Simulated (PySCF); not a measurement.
```xyz
3
charge 0, multiplicity 1
O    -0.1209    0.5717    2.1242
C     0.8530    1.1627    1.9234
O     1.8270    1.7536    1.7226
```

Work out the structure from the coordinates.

Formula CO₂. The point group is D∞h. All atoms lie on one line. Coordination: 1 C linear.

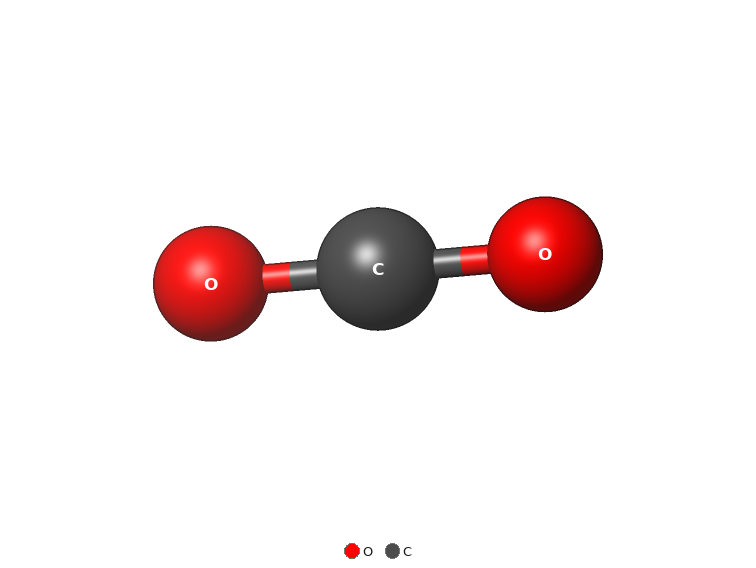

Simulated data, not a measurement (program: PySCF).

Run time: the PBE0-D4/def2-TZVP vibrational analysis behind this (3 atoms in its input) took 17 s of wall time on 4 threads of Arm Neoverse V2. The host was shared with other jobs, which can slow a run.
